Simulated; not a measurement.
# Simulated STM of Cu(110)-(2x1)-Pb, longbridge site, part 2 of 2

Wanted: filled- and empty-state images of Cu(110)-(2x1)-Pb, longbridge site.

Plane-wave DFT, PBE, built-in PAW (the session's first sound run).

So far, work function, upper face (eV): step 2 (relaxation) 3.70.

### 3. Images and spectra

This step: plane-wave DFT, PBE, built-in PAW; Tersoff-Hamann images.

In the Tersoff-Hamann model the current follows the density of the states between the Fermi level and the bias, at the tip's place. That density is a faint tail, so the mesh is dense, empty bands are added and converged tightly, and narrow windows give the spectrum.

The input, input.yaml:

```yaml
crystal:
  lattice:
    - [3.61, 0.0, 0.0]
    - [0.0, 5.1053109602, 0.0]
    - [0.0, 0.0, 24.2915202365]
  atoms:
    - { symbol: Cu, position: [0.0, 0.0, 0.349916346] }
    - { symbol: Cu, position: [0.0, 0.5, 0.349916346] }
    - { symbol: Cu, position: [0.5, 0.25, 0.4024584565] }
    - { symbol: Cu, position: [0.5, 0.75, 0.4024584565] }
    - { symbol: Cu, position: [0.0, 0.0, 0.4528268102] }
    - { symbol: Cu, position: [0.0, 0.5, 0.4557871993] }
    - { symbol: Cu, position: [0.5, 0.2541268236, 0.5089030041] }
    - { symbol: Cu, position: [0.5, 0.7458731764, 0.5089030041] }
    - { symbol: Cu, position: [0.0, 0.0, 0.5536451925] }
    - { symbol: Cu, position: [0.0, 0.5, 0.5636273668] }
    - { symbol: Pb, position: [0.5, 0.0, 0.6331267544] }
kpoints:
  mp_grid: { grid: [16, 12, 1] }
hamiltonian:
  xc: pbe
scf:
  occupations: { method: fermi_dirac, width: 0.05 }
  convergence: { dr2_threshold: 1.0e-09 }
  n_extra_bands: 23
efield:
  axis: 3
  dipole_correction: true
  ramp_position: 0.97
  ramp_width: 0.06
output:
  band_densities:
    - { e_range: [-0.1, 0] }
    - { e_range: [-0.5, 0] }
    - { e_range: [-1.0, 0] }
    - { e_range: [0, 0.1] }
    - { e_range: [0, 0.5] }
    - { e_range: [0, 1.0] }
    - { e_range: [-2.0, -1.8] }
    - { e_range: [-1.8, -1.6] }
    - { e_range: [-1.6, -1.4] }
    - { e_range: [-1.4, -1.2] }
    - { e_range: [-1.2, -1.0] }
    - { e_range: [-1.0, -0.8] }
    - { e_range: [-0.8, -0.6] }
    - { e_range: [-0.6, -0.4] }
    - { e_range: [-0.4, -0.2] }
    - { e_range: [-0.2, 0.0] }
    - { e_range: [0.0, 0.2] }
    - { e_range: [0.2, 0.4] }
    - { e_range: [0.4, 0.6] }
    - { e_range: [0.6, 0.8] }
    - { e_range: [0.8, 1.0] }
    - { e_range: [1.0, 1.2] }
    - { e_range: [1.2, 1.4] }
    - { e_range: [1.4, 1.6] }
    - { e_range: [1.6, 1.8] }
    - { e_range: [1.8, 2.0] }
  band_residual_tolerance: 0.0001
  dos: { projected: true, e_range: [-5, 4] }
  write_potential: true
  write_density: true
  volumetric_format: npy
```

Launch:

```
$ dft run input.yaml --threads 4 --pin off --max-ram 6144MiB --backend cpu --events-out ev --progress --plain --runs-dir out
```

Numbers of over 12 decimals in the logs are rounded to 6 here.

The program printed:

```text
[...]
Crystal: 11 atoms, lattice volume = 447.697 Å³
Basis set: ecut = 420 eV, 8725 PW (Γ)
Bands: 125, of which v1, the nominal top of the filled ones, is band 102 counted from 1 (101 counted from 0)
Symmetry: 4 space group operations
[...]
k-points: 63 of 192
[...]
SCF iter   1: F=—  HF=-78155.026612 eV  |F-HF|=—  |Δ(HF+E_count)|=         —  Δρ=2.30e-3  dr2=9.04e-2  ethr=1.77e-3  p=0.023 e·Å  D=9.34e-3 V/Å  ΔV_dip=-0.23 eV  dr2_dipole=3.49e-2  V_vac-E_F(+/−)=3.95/4.18 eV  ⟨swp⟩=7.9  Hψ=33844  notcnv=0  defer=546
[...]
SCF iter  14: F=-78155.039569 eV  HF=-78155.039569 eV  |F-HF|=1.60e-10  |Δ(HF+E_count)|=   5.18e-9  Δρ=1.76e-7  dr2=1.04e-10  ethr=1.00e-12  p=0.047 e·Å  D=1.90e-2 V/Å  ΔV_dip=-0.46 eV  dr2_dipole=3.97e-14  V_vac-E_F(+/−)=3.72/4.18 eV  ⟨swp⟩=19.1  Hψ=37508  notcnv=0
SCF 1 converged in 14 iterations: F = -78155.039569 eV  dr2 = 1.04e-10
[...]
SCF converged after 14 iterations
Free energy (F): -78155.039569 eV
[...]
Internal energy: -78155.009993 eV  (E = F + TS)
E sigma→0 (E₀):  -78155.024781 eV
Entropy (-TS):   -0.029576 eV (-2.689 meV/atom)
Fermi energy:    2.542434 eV
Dipole field:    D = 0.018960 V/Å  (p = 0.046910 e·Å, saw-weighted, corrected)
Work function:   Φ+ = 3.7212 eV   Φ− = 4.1817 eV
[...]
--- Band table (eV; the first three rows and the last of 63) ---
  k-point 0: bands = [... 98 lower, 1.2643, 2.0190, 2.4595, 2.6509, 2.8147, 3.0857, 3.8852, 4.3247, ... 19 higher]
  k-point 1: bands = [... 98 lower, 1.2685, 1.7091, 2.0776, 2.8071, 2.9087, 3.2845, 3.9879, 4.5904, ... 19 higher]
  k-point 2: bands = [... 98 lower, 1.2418, 1.3806, 1.5654, 2.4855, 2.8957, 3.9543, 4.4394, 4.8176, ... 19 higher]
  k-point 62: bands = [... 98 lower, 1.3968, 1.4392, 1.6373, 2.2334, 2.4669, 2.5660, 2.7286, 3.7970, ... 19 higher]
--- Band densities, each state counted as filled ---
  window                                       electrons  max residual (eV)  cut levels
  e_range: [-0.1, 0]                            0.416667             4.1e-6           0
  e_range: [-0.5, 0]                            1.864583             4.1e-6           0
  e_range: [-1, 0]                              4.031250             4.1e-6           0
  e_range: [0, 0.1]                             0.375000             8.3e-6           0
  e_range: [0, 0.5]                             2.197917             4.9e-5           0
  e_range: [0, 1]                               4.229167             4.9e-5           0
  e_range: [-2, -1.8]                           8.500000             2.2e-6           0
  e_range: [-1.8, -1.6]                         9.885417             2.1e-6           0
  e_range: [-1.6, -1.4]                         6.708333             2.0e-6           0
  e_range: [-1.4, -1.2]                         1.541667             2.5e-6           0
  e_range: [-1.2, -1]                           1.166667             2.5e-6           0
  e_range: [-1, -0.8]                           0.958333             2.5e-6           0
  e_range: [-0.8, -0.6]                         0.833333             1.9e-6           0
  e_range: [-0.6, -0.4]                         0.812500             1.9e-6           0
  e_range: [-0.4, -0.2]                         0.718750             2.3e-6           0
  e_range: [-0.2, 0]                            0.708333             4.1e-6           0
  e_range: [0, 0.2]                             0.687500             2.3e-5           0
  e_range: [0.2, 0.4]                           0.802083             4.9e-5           0
  e_range: [0.4, 0.6]                           1.281250             4.5e-5           0
  e_range: [0.6, 0.8]                           0.708333             3.0e-5           0
  e_range: [0.8, 1]                             0.750000             1.9e-5           0
  e_range: [1, 1.2]                             0.489583             2.7e-5           0
  e_range: [1.2, 1.4]                           0.739583             3.3e-5           0
  e_range: [1.4, 1.6]                           0.833333             3.3e-5           0
  e_range: [1.6, 1.8]                           0.718750             3.4e-5           0
  e_range: [1.8, 2]                             0.791667             2.9e-5           0
```

Run time: 3.3 min. Hardware: 4 threads of Arm Neoverse V2, shared host; peak memory 3.8 GiB.

Numbers from this step:

```
energy at zero smearing        : -78155.0248 eV
work function, upper face      : 3.721 eV
work function, lower face      : 4.182 eV
dipole along the normal        : 0.04691 e·Å
decay constant at -0.1 V       : 1.056 Å⁻¹
decay constant at -0.5 V       : 1.106 Å⁻¹
decay constant at -1 V         : 1.133 Å⁻¹
decay constant at +0.1 V       : 1.075 Å⁻¹
decay constant at +0.5 V       : 0.9382 Å⁻¹
decay constant at +1 V         : 0.9572 Å⁻¹
step between the vacuum levels : -0.4606 eV
```

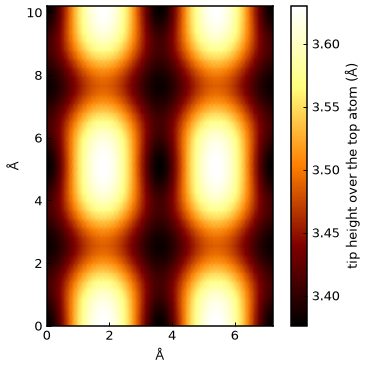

Tip height over the top atom over a1 and a2. Constant current at the density 5.024e-06 e/Å^3, sample bias +0.1 V. The cell is repeated, with its origin at the lower left corner.

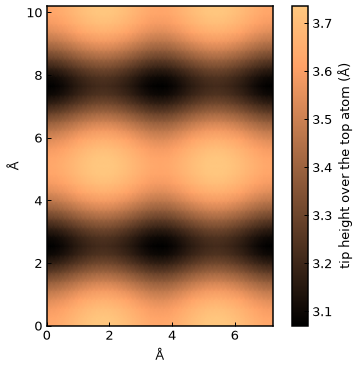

Tip height over the top atom over a1 and a2. Constant current at the density 1.387e-04 e/Å^3, sample bias +0.5 V. The cell is repeated, with its origin at the lower left corner.

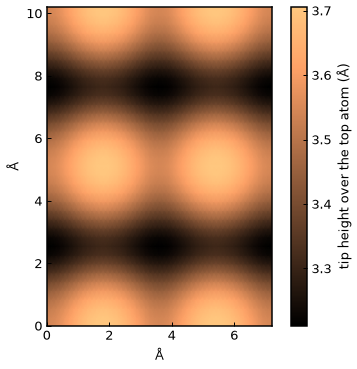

Tip height over the top atom over a1 and a2. Constant current at the density 3.579e-05 e/Å^3, sample bias -0.5 V. The cell is repeated, with its origin at the lower left corner.

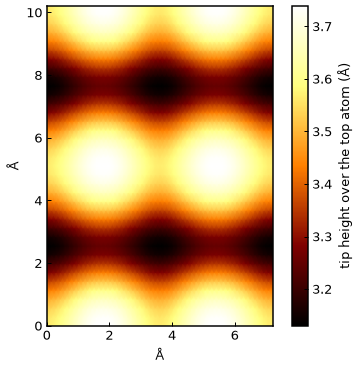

Tip height over the top atom over a1 and a2. Constant current at the density 7.822e-05 e/Å^3, sample bias -1 V. The cell is repeated, with its origin at the lower left corner.

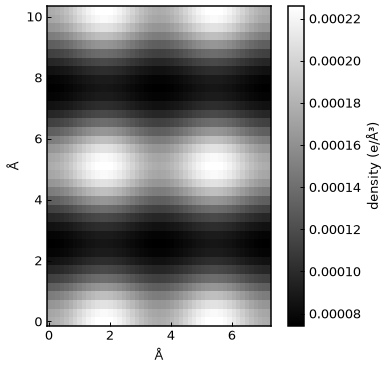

Density over a1 and a2. Constant height 3.5 Å over the top atom, sample bias +0.5 V. The cell is repeated, with its origin at the lower left corner.

Table of local density of states 4 A over the top atom by energy, zero at the Fermi level; values in e/(Å³ eV):

```
energy (eV)  mean over the cell  over Pb (atom 11)  over Cu (atom 9)
      -1.90              8.6e-6             1.8e-5            1.1e-5
      -1.70              4.7e-6             1.0e-5            5.5e-6
      -1.50              4.5e-6             7.8e-6            5.2e-6
      -1.30              2.1e-5             3.4e-5            2.7e-5
      -1.10              2.5e-5             4.8e-5            3.4e-5
      -0.90              3.1e-5             5.9e-5            3.9e-5
      -0.70              2.4e-5             4.2e-5            3.1e-5
      -0.50              3.1e-5             4.7e-5            3.4e-5
      -0.30              1.8e-5             2.7e-5            2.0e-5
      -0.10              2.3e-5             3.1e-5            2.5e-5
      -0.05              3.0e-5             4.4e-5            3.4e-5
       0.05              1.7e-5             2.1e-5            1.4e-5
       0.10              1.6e-5             1.8e-5            1.2e-5
       0.30              1.5e-4             2.1e-4            1.8e-4
       0.50              1.7e-4             2.6e-4            2.1e-4
       0.70              7.8e-5             1.3e-4            9.4e-5
       0.90              4.3e-5             5.6e-5            3.8e-5
       1.10              9.2e-5             1.4e-4            1.2e-4
       1.30              1.7e-4             2.8e-4            2.4e-4
       1.50              1.9e-4             2.0e-4            1.9e-4
       1.70              2.8e-4             3.5e-4            3.1e-4
       1.90              1.9e-4             2.2e-4            1.8e-4
```

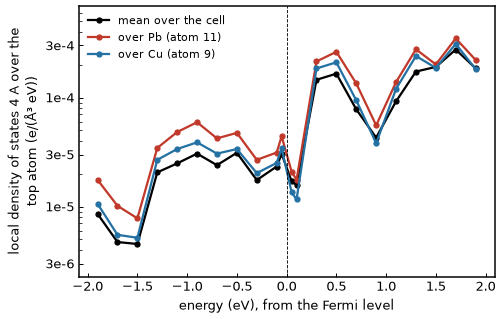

Local density of states 4 A over the top atom against energy.

States from -1 to 0 eV. Table of planar mean of the window's density by height over the top atom:

```
height over the top atom (Å)  planar mean of the window's density (e/Å³)
                        1.50                                     0.00534
                        1.75                                     0.00334
                        2.00                                     0.00203
                        2.25                                     0.00120
                        2.50                                      7.1e-4
                        2.75                                      4.1e-4
                        3.00                                      2.4e-4
                        3.25                                      1.4e-4
                        3.50                                      7.8e-5
                        3.75                                      4.5e-5
                        4.00                                      2.5e-5
                        4.25                                      1.4e-5
                        4.50                                      8.1e-6
                        4.75                                      4.6e-6
                        5.00                                      2.6e-6
                        5.25                                      1.4e-6
                        5.50                                      8.1e-7
                        5.75                                      4.6e-7
                        6.00                                      2.6e-7
                        6.25                                      1.4e-7
                        6.50                                      8.2e-8
                        6.75                                      4.6e-8
                        7.00                                      2.6e-8
```

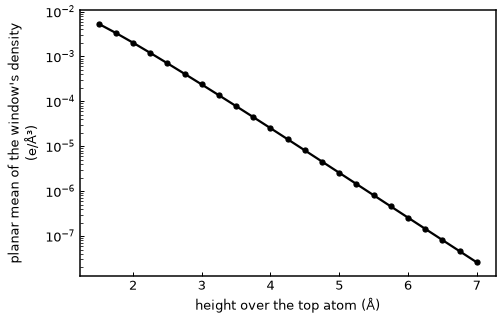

Planar mean of the window's density against height over the top atom.

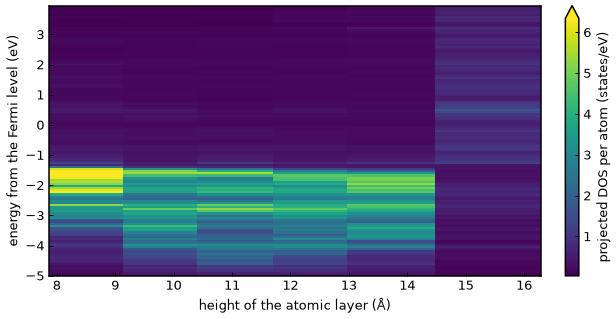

Projected DOS per atom over height of the atomic layer and energy from the Fermi level. Layers: Cu2 Cu2 Cu2 Cu2 Cu2 Pb from below.

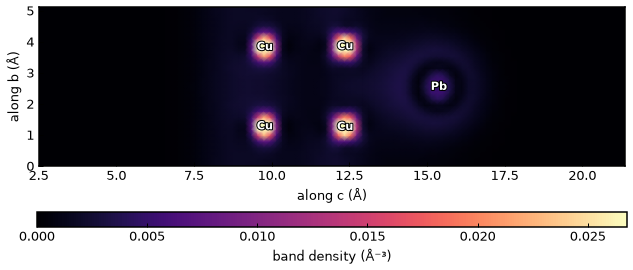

Band density in the cb plane at fractional x = 0.500, with atoms of Cu and Pb within 0.2 Å of it. The map starts off the cell's origin, so that atoms lie inside it. The far vacuum is left out of the map.

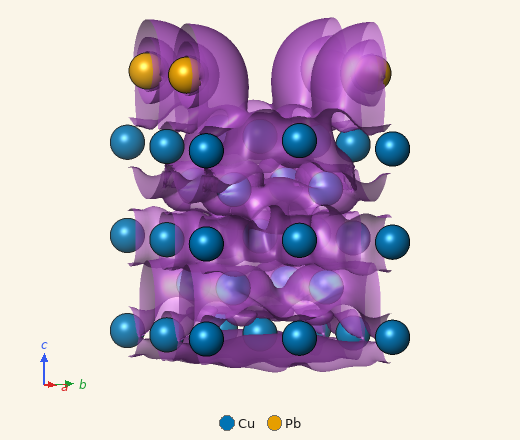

Surface of band density = 0.0017 Å⁻³, which holds about 70 % of the integral of its size. 2×1×1 cells are drawn.

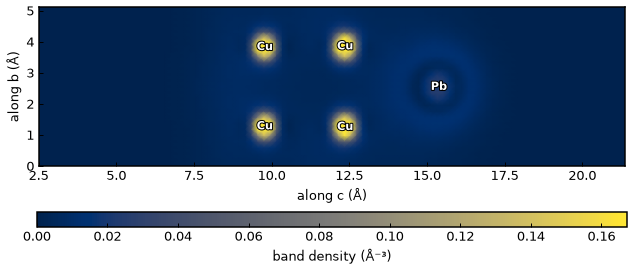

Band density in the cb plane at fractional x = 0.500, with atoms of Cu and Pb within 0.2 Å of it. The map starts off the cell's origin, so that atoms lie inside it. The far vacuum is left out of the map.

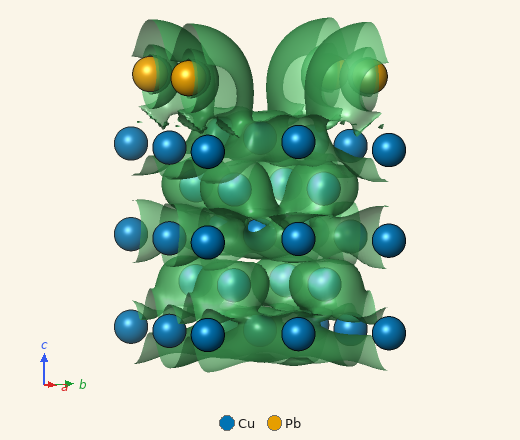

Surface of band density = 0.0073 Å⁻³, which holds about 70 % of the integral of its size. 2×1×1 cells are drawn.

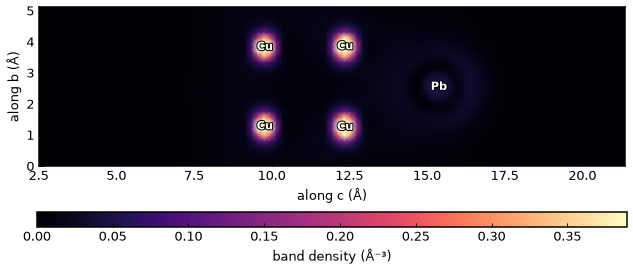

Band density in the cb plane at fractional x = 0.500, with atoms of Cu and Pb within 0.2 Å of it. The map starts off the cell's origin, so that atoms lie inside it. The far vacuum is left out of the map.

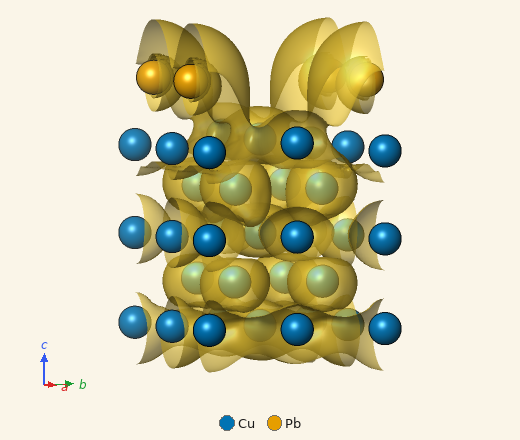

Surface of band density = 0.015 Å⁻³, which holds about 70 % of the integral of its size. 2×1×1 cells are drawn.

By hand: a state at energy E under a flat barrier decays with κ = 0.512 √(barrier in eV) Å⁻¹. For the window at +0.1 V the mean barrier is 3.72 − (+0.05) = 3.67 eV, so κ = 0.98 Å⁻¹ for states at the zone centre; the fit gives 1.08 Å⁻¹. It is larger, as for states with momentum along the surface, which decay faster.

Over the biases and setpoints the corrugation runs from 0.26 to 0.68 Å.

### 4. The same run with other settings

A run with a changed input: it repeats the earlier run that gave the images with kpoints.mp_grid.grid from [16, 12, 1] to [4, 3, 1]; its output block differs too.

input.yaml, the sections that differ from step 3:

```yaml
kpoints:
  mp_grid: { grid: [4, 3, 1] }
output:
  band_densities: [{ e_range: [-0.5, 0] }, { e_range: [0, 0.5] }]
  write_potential: true
  write_density: true
  volumetric_format: npy
# crystal, hamiltonian, scf, efield: as in step 3
```

The program printed:

```text
[...]
Crystal: 11 atoms, lattice volume = 447.697 Å³
Basis set: ecut = 420 eV, 8725 PW (Γ)
Bands: 125, of which v1, the nominal top of the filled ones, is band 102 counted from 1 (101 counted from 0)
Symmetry: 4 space group operations
[...]
k-points: 6 of 12
[...]
SCF iter   1: F=—  HF=-78154.841004 eV  |F-HF|=—  |Δ(HF+E_count)|=         —  Δρ=2.57e-3  dr2=7.07e-2  ethr=1.77e-3  p=0.023 e·Å  D=9.34e-3 V/Å  ΔV_dip=-0.23 eV  dr2_dipole=2.80e-2  V_vac-E_F(+/−)=3.88/4.11 eV  ⟨swp⟩=8.7  Hψ=3403  notcnv=0  defer=40
[...]
SCF iter  15: F=-78154.847100 eV  HF=-78154.847100 eV  |F-HF|=1.91e-9  |Δ(HF+E_count)|=   2.17e-9  Δρ=3.38e-7  dr2=3.79e-10  ethr=1.00e-12  p=0.052 e·Å  D=2.11e-2 V/Å  ΔV_dip=-0.51 eV  dr2_dipole=3.11e-14  V_vac-E_F(+/−)=3.56/4.07 eV  ⟨swp⟩=17.0  Hψ=3299  notcnv=0
SCF 1 converged in 15 iterations: F = -78154.847100 eV  dr2 = 3.79e-10
[...]
SCF converged after 15 iterations
Free energy (F): -78154.847100 eV
[...]
Internal energy: -78154.797757 eV  (E = F + TS)
E sigma→0 (E₀):  -78154.822428 eV
Entropy (-TS):   -0.049343 eV (-4.486 meV/atom)
Fermi energy:    2.650514 eV
Dipole field:    D = 0.021075 V/Å  (p = 0.052143 e·Å, saw-weighted, corrected)
Work function:   Φ+ = 3.5629 eV   Φ− = 4.0749 eV
[...]
--- Band table (eV; the first three rows and the last of 6) ---
  k-point 0: bands = [... 98 lower, 1.2953, 2.0879, 2.5210, 2.6843, 2.8357, 3.1146, 3.9097, 4.3529, ... 19 higher]
  k-point 1: bands = [... 98 lower, 1.0987, 1.1270, 1.3552, 1.7688, 3.0319, 3.8177, 5.4114, 5.9628, ... 19 higher]
  k-point 2: bands = [... 98 lower, 1.3401, 1.9844, 2.3669, 2.6260, 3.0028, 3.3002, 3.3070, 3.9241, ... 19 higher]
  k-point 5: bands = [... 98 lower, 1.2933, 1.7135, 1.8127, 2.0712, 2.1118, 3.0835, 3.1293, 3.3394, ... 19 higher]
--- Band densities, each state counted as filled ---
  window                                       electrons  max residual (eV)  cut levels
  e_range: [-0.5, 0]                            1.500000             1.7e-6           0
  e_range: [0, 0.5]                             2.833333             2.8e-5           0
```

Run time: 17 s. Hardware: 4 threads; peak memory 1.4 GiB.

```
                                      quantity  this run  earlier run  difference
                work function, upper face (eV)     3.563        3.721       -0.16
                work function, lower face (eV)     4.075        4.182       -0.11
                 dipole along the normal (e·Å)   0.05214      0.04691      0.0052
                decay constant at -0.5 V (Å⁻¹)     1.069        1.106      -0.037
corrugation at -0.5 V, setpoint from 3.5 Å (Å)    0.4298       0.4982      -0.068
                decay constant at +0.5 V (Å⁻¹)    0.9722       0.9382       0.034
corrugation at +0.5 V, setpoint from 3.5 Å (Å)    0.7517       0.6685       0.083
```

What moves beyond 0.01 in its unit (for the dipole 0.5 % and 5e-5 e·Å, for corrugations under 0.1 Å a tenth of their size): dipole along the normal (+0.00523 e·Å), work function, upper face (-0.158 eV), work function, lower face (-0.107 eV), corrugation at +0.5 V, setpoint from 3.5 Å (+0.0833 Å) and corrugation at -0.5 V, setpoint from 3.5 Å (-0.0684 Å), among others.

The change shows in the results, which are not taken further.

### 5. The same run with other settings

An input spoilt on purpose, to show how the run answers: it repeats the earlier run that gave the images with efield.axis from 3 to 0, and scf.max_iter set to 100; its output block differs too.

input.yaml, as its differences from that of step 4:

```diff
@@ -18,3 +18,3 @@
 kpoints:
-  mp_grid: { grid: [4, 3, 1] }
+  mp_grid: { grid: [16, 12, 1] }
 hamiltonian:
@@ -25,4 +25,5 @@
   n_extra_bands: 23
+  max_iter: 100
 efield:
-  axis: 3
+  axis: 0
   dipole_correction: true
```

The program printed:

```text
Error: invalid value for `efield.axis`: must be in [1, 3]; got 0
```

Run time: 0.02 s. Hardware: 4 threads; peak memory 0.03 GiB.

The input was rejected at the start.

The program's message: “Error: invalid value for `efield.axis`: must be in [1, 3]; got 0”

The fault put into the input: an axis of 0, outside the range 1 to 3.

### 6. What came out

| Property | Result |
| --- | --- |
| work function | 3.72 eV |
| filled states, sample bias -0.1 V, setpoint the mean density at 3.5 Å | corrugation 0.51 Å, highest over Pb |
| filled states, sample bias -0.5 V, setpoint the mean density at 3.5 Å | corrugation 0.50 Å, highest over Pb |
| filled states, sample bias -1 V, setpoint the mean density at 3.5 Å | corrugation 0.61 Å, highest over Pb |
| empty states, sample bias +0.1 V, setpoint the mean density at 3.5 Å | corrugation 0.26 Å, highest over Pb |
| empty states, sample bias +0.5 V, setpoint the mean density at 3.5 Å | corrugation 0.67 Å, highest over Pb |
| empty states, sample bias +1 V, setpoint the mean density at 3.5 Å | corrugation 0.68 Å, highest over Pb |

In words: The bright spots lie over Pb in the filled states and over Pb in the empty states, with corrugations from 0.26 to 0.68 Å. Between 3 and 5 Å the density falls as exp(−2κz) with κ from 0.94 to 1.13 Å⁻¹, so the current drops by a factor of 6.5 to 9.6 per ångström. Windows of 0.1 eV or less hold few states of the mesh, so their images are sensitive to sampling. The Tersoff-Hamann model takes an s-wave tip and leaves out forces between tip and sample. The in-plane cell was held at the value typed in, not relaxed. Spin-orbit coupling is left out, which matters for the bands of elements this heavy.

[Logs are printed without paths, hosts, clocks, repeated set-up lines and the standing remarks that a program may print on its own settings, such as how far it seeks lower states.]

[Hosts, paths, dates, database ids (printed as entryN), source tags and the programs' standing remarks are cut or masked in the printed files.]
